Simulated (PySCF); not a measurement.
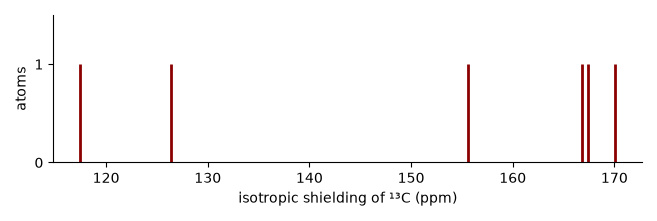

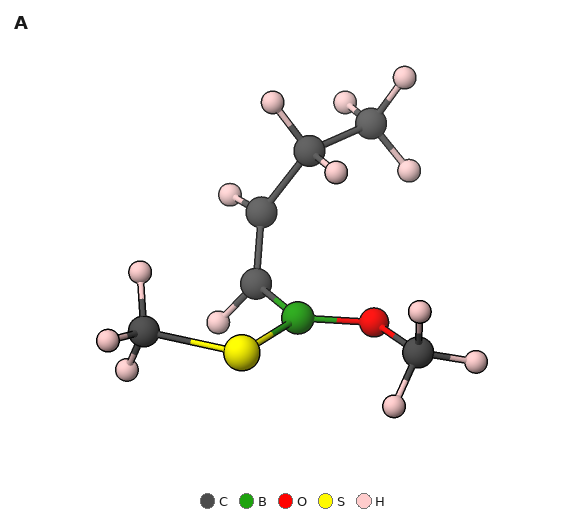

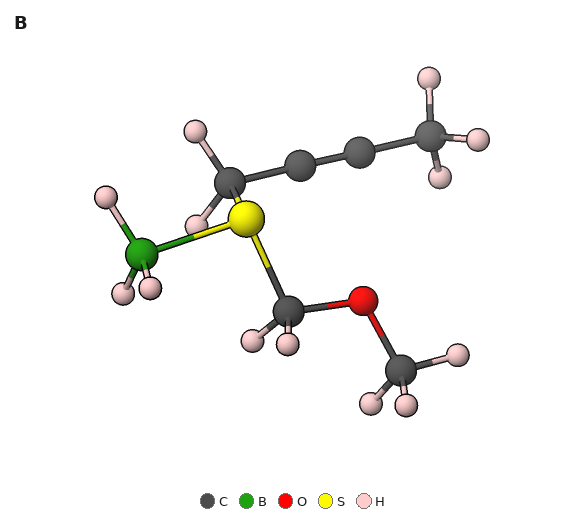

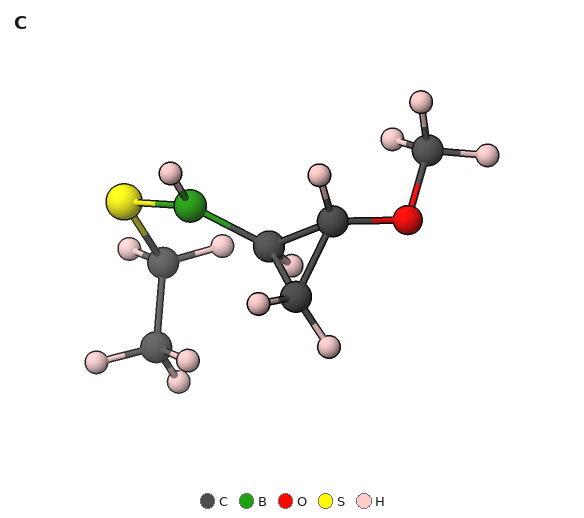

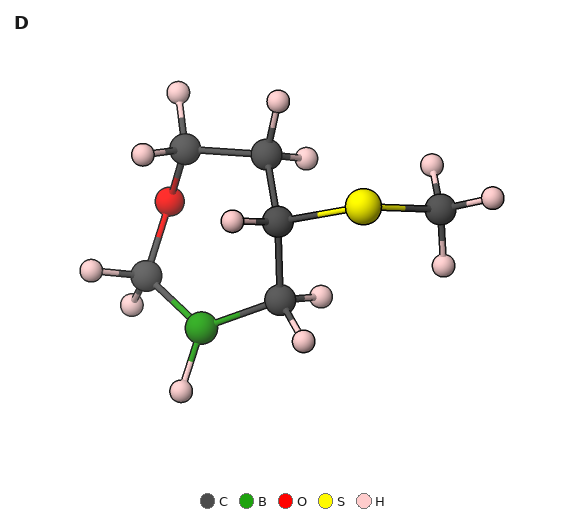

The sticks are computed shieldings of one of the molecules, for one fixed geometry (GFN2-xTB) with near-equal lines merged to their mean. Low shielding means a high chemical shift. Method: GIAO PBE0/pcSseg-1 NMR shielding, non-relativistic, gas phase (PySCF 2.14.0).

Match the spectrum to a structure.

C, `CCSB[C@@H]1C[C@H]1OC`. Its 6 C atoms give lines at 117.4, 126.3, 155.6, 166.9, 167.4, 170.1 ppm.

The geometry is semi-empirical. Around B such bond lengths and angles can be off by a tenth of an ångström or more and by several degrees, and values that hang on the shape move with them.

Cost: 4 timed runs behind this (PBE0/pcSseg-1 NMR shielding; inputs of 22 atoms) needed 2 to 2.9 min of wall time each, on one thread of Intel Xeon at 2.5 GHz. The hosts were shared, so the times are rough.
